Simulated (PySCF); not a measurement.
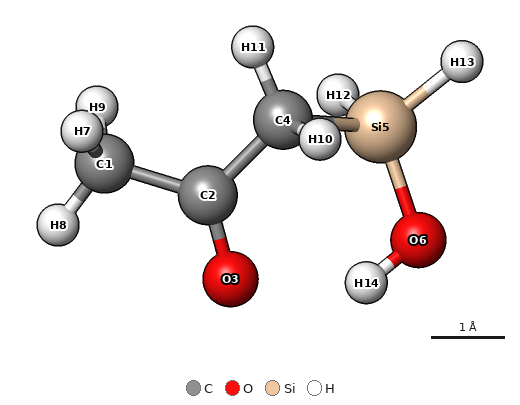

**Figure 1.** The structure (ball-and-stick view, seen at a tilt; atoms are numbered from 1 in the order of the input). Bond lengths as drawn: C–C 1.50 Å, C–H 1.10 Å, C–O 1.22 Å, C–Si 1.90 Å, H–O 0.97 Å, H–Si 1.49 to 1.50 Å and O–Si 1.66 Å.

# Two runs on C₃H₈O₂Si

System: C₃H₈O₂Si.
Method of run 1: GIAO PBE0/6-31G* NMR shielding, non-relativistic, gas phase (PySCF 2.14.0).

The geometry comes from this level: PBE0-D3(BJ)/def2-SVP. Text and figures count atoms from 1; the logs count them from 0 in places.

### The input, run 1
```
{"job": {"kind": "nmr", "xc": "PBE0", "basis": "6-31G*", "pop": true}, "charge": 0, "multiplicity": 1}
C     -1.702167    -0.881143     1.401722
C     -0.239371    -0.575406     1.248649
O      0.613026    -1.374769     1.590896
C      0.143864     0.740488     0.631129
Si     1.335635     0.430679    -0.820324
O      2.576825    -0.487400    -0.221695
H     -2.177306    -0.130856     2.053665
H     -1.836662    -1.884670     1.822212
H     -2.200911    -0.812429     0.421605
H      0.741395     1.300031     1.371332
H     -0.724238     1.355608     0.352331
H      0.576386    -0.248160    -1.917303
H      1.865563     1.725627    -1.331090
H      2.253501    -1.033678     0.517417
```

The first line tells a small driver script what to run in PySCF; the rest is the geometry in Å.

Launched with:
```bash
OMP_NUM_THREADS=1 python <driver script> task.json out
```

Hardware: 1 CPU thread, shared host.

### Output (run 1)
```
coarse grid: 12016 points
cycle   1  E = -558.5261496599  dE =  6.530e-01  |g| = 9.973e-01  |ddm| = 3.321e+00
cycle   2  E = -558.0452129609  dE =  4.809e-01  |g| = 1.843e+00  |ddm| = 2.496e+00
cycle   3  E = -558.7152990577  dE = -6.701e-01  |g| = 2.246e-01  |ddm| = 1.887e+00
cycle   4  E = -558.7256102270  dE = -1.031e-02  |g| = 8.811e-02  |ddm| = 2.435e-01
cycle   5  E = -558.7269738937  dE = -1.364e-03  |g| = 2.940e-02  |ddm| = 8.188e-02
cycle   6  E = -558.7271555216  dE = -1.816e-04  |g| = 4.917e-03  |ddm| = 2.644e-02
cycle   7  E = -558.7271607137  dE = -5.192e-06  |g| = 1.090e-03  |ddm| = 5.341e-03
final grid: 110944 points
cycle   8  E = -558.6654786604  dE = -4.897e-06  |g| = 1.135e-02  |ddm| = 1.791e-02
cycle   9  E = -558.6654112216  dE =  6.744e-05  |g| = 2.159e-02  |ddm| = 2.490e-02
cycle  10  E = -558.6655051703  dE = -9.395e-05  |g| = 1.790e-03  |ddm| = 1.700e-02
cycle  11  E = -558.6655058515  dE = -6.812e-07  |g| = 2.337e-04  |ddm| = 1.559e-03
cycle  12  E = -558.6655058604  dE = -8.889e-09  |g| = 1.047e-04  |ddm| = 2.658e-04
cycle  13  E = -558.6655058627  dE = -2.280e-09  |g| = 1.640e-05  |ddm| = 1.004e-04
cycle  14  E = -558.6655058627  dE = -6.662e-11  |g| = 4.002e-06  |ddm| = 2.355e-05
converged SCF energy = -558.6655058627

GIAO shielding tensors (ppm)
atom      isotropic    diamagn.    paramagn.     s11        s22        s33       span
  0 C      162.317     253.776     -91.459    143.563    145.758    197.631     54.067
  1 C       -6.480     245.387    -251.867    -70.398    -63.245    114.202    184.601
  2 O     -244.170     397.954    -642.124   -747.560   -321.212    336.263   1083.823
  3 C      162.904     255.461     -92.557    146.946    157.310    184.456     37.510
  4 Si     417.822     880.807    -462.984    384.113    392.887    476.466     92.353
  5 O      316.283     393.415     -77.132    280.625    314.667    353.557     72.932
  6 H       29.713      29.226       0.488     26.845     29.447     32.848      6.003
  7 H       30.144      29.176       0.968     27.061     28.490     34.882      7.820
  8 H       29.627      30.681      -1.054     27.053     29.760     32.070      5.017
  9 H       30.005      30.608      -0.603     27.054     28.479     34.482      7.428
 10 H       30.129      32.328      -2.199     26.746     30.483     33.158      6.412
 11 H       26.644      30.527      -3.883     23.255     25.294     31.384      8.129
 12 H       26.711      29.216      -2.505     23.382     25.032     31.720      8.338
 13 H       28.932      29.611      -0.679     17.795     26.754     42.248     24.453
```

The input of run 2 differs as follows (lines with − go, lines with + come):
```diff
-"basis": "6-31G*"
+"basis": "6-311+G(2d,p)"
```

How does run 2 compare with run 1?

The total energy of run 2 is 80.2 kcal/mol lower, which measures the change of settings and not a stability. The HOMO goes from −7.48 to −7.73 eV. The LUMO goes from −0.59 to −0.97 eV. The dipole moment goes from 3.85 to 3.94 D. Of all shieldings, the largest change is that of Si5, by −52.3 ppm. Diffuse functions give room to the loosely bound empty orbitals, which lowers the LUMO. The number of SCF iterations is the same. The basis functions go from 104 to 218.

### Output (run 2)
```
coarse grid: 12016 points
cycle   1  E = -558.5848310302  dE =  6.382e-01  |g| = 1.035e+00  |ddm| = 3.119e+00
cycle   2  E = -558.0407487390  dE =  5.441e-01  |g| = 1.970e+00  |ddm| = 5.651e+00
cycle   3  E = -558.7746971142  dE = -7.339e-01  |g| = 2.324e-01  |ddm| = 4.753e+00
cycle   4  E = -558.7847643972  dE = -1.007e-02  |g| = 1.024e-01  |ddm| = 2.591e-01
cycle   5  E = -558.7865142198  dE = -1.750e-03  |g| = 3.557e-02  |ddm| = 1.052e-01
cycle   6  E = -558.7867528317  dE = -2.386e-04  |g| = 5.619e-03  |ddm| = 4.702e-02
cycle   7  E = -558.7867592076  dE = -6.376e-06  |g| = 1.234e-03  |ddm| = 9.204e-03
final grid: 110944 points
cycle   8  E = -558.7932470509  dE = -3.807e-05  |g| = 1.272e-02  |ddm| = 5.981e-02
cycle   9  E = -558.7931692476  dE =  7.780e-05  |g| = 2.387e-02  |ddm| = 2.906e-02
cycle  10  E = -558.7932757598  dE = -1.065e-04  |g| = 2.167e-03  |ddm| = 1.880e-02
cycle  11  E = -558.7932766125  dE = -8.527e-07  |g| = 4.978e-04  |ddm| = 2.584e-03
cycle  12  E = -558.7932766509  dE = -3.842e-08  |g| = 2.026e-04  |ddm| = 8.607e-04
cycle  13  E = -558.7932766590  dE = -8.017e-09  |g| = 2.732e-05  |ddm| = 2.104e-04
cycle  14  E = -558.7932766591  dE = -1.792e-10  |g| = 6.294e-06  |ddm| = 3.493e-05
converged SCF energy = -558.7932766591

GIAO shielding tensors (ppm)
atom      isotropic    diamagn.    paramagn.     s11        s22        s33       span
  0 C      152.841     246.198     -93.357    132.009    134.487    192.026     60.018
  1 C      -28.971     258.826    -287.797    -99.804    -89.122    102.012    201.816
  2 O     -281.824     402.498    -684.322   -800.971   -362.543    318.042   1119.013
  3 C      153.428     245.000     -91.572    134.047    148.444    177.794     43.748
  4 Si     365.477     877.064    -511.587    327.817    334.511    434.102    106.285
  5 O      306.409     387.407     -80.997    277.563    308.790    332.875     55.311
  6 H       29.188      29.836      -0.648     26.451     28.790     32.322      5.871
  7 H       29.547      29.039       0.508     26.541     28.003     34.098      7.557
  8 H       29.113      30.491      -1.378     26.646     29.086     31.609      4.963
  9 H       29.264      29.914      -0.650     26.520     27.723     33.548      7.028
 10 H       29.225      31.799      -2.575     26.062     29.818     31.794      5.731
 11 H       26.226      29.355      -3.129     23.160     24.836     30.681      7.520
 12 H       26.343      28.226      -1.883     23.242     24.704     31.083      7.841
 13 H       28.075      30.048      -1.974     16.736     25.354     42.134     25.397
```

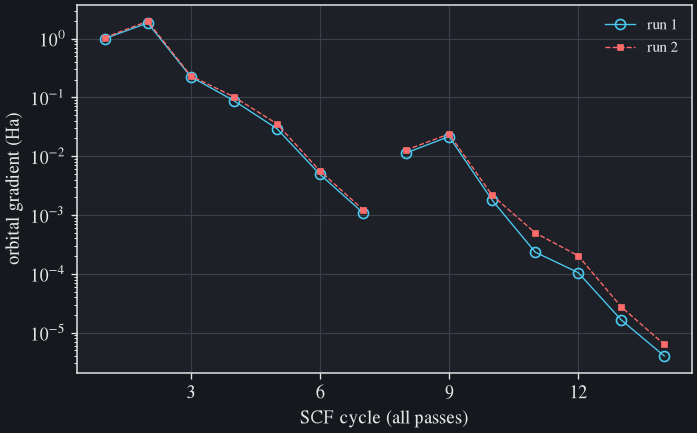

**Figure 2.** Convergence of the two runs: orbital gradient against the SCF cycle. A break in a curve parts two SCF passes (coarse and final grid). Run 1 takes 14 cycles in all, and run 2 takes 14.

### The two runs side by side

| quantity | run 1 | run 2 |
| --- | --- | --- |
| outcome | converged | converged |
| total energy (hartree) | −558.665506 | −558.793277 |
| HOMO (eV) | −7.48 | −7.73 |
| LUMO (eV) | −0.59 | −0.97 |
| dipole moment (D) | 3.85 | 3.94 |
| shielding of C1 (ppm) | 162.3 | 152.8 |
| shielding of C2 (ppm) | −6.5 | −29.0 |
| shielding of O3 (ppm) | −244.2 | −281.8 |
| shielding of C4 (ppm) | 162.9 | 153.4 |
| shielding of Si5 (ppm) | 417.8 | 365.5 |
| shielding of O6 (ppm) | 316.3 | 306.4 |
| shielding of H11 (ppm) | 30.1 | 29.2 |
| SCF iterations | 14 | 14 |
| basis functions | 104 | 218 |
| wall time (shared host) | 9.2 s | 27 s |

Hardware for the timed runs behind this: one thread of Arm Neoverse V2. The machines were shared with other jobs.
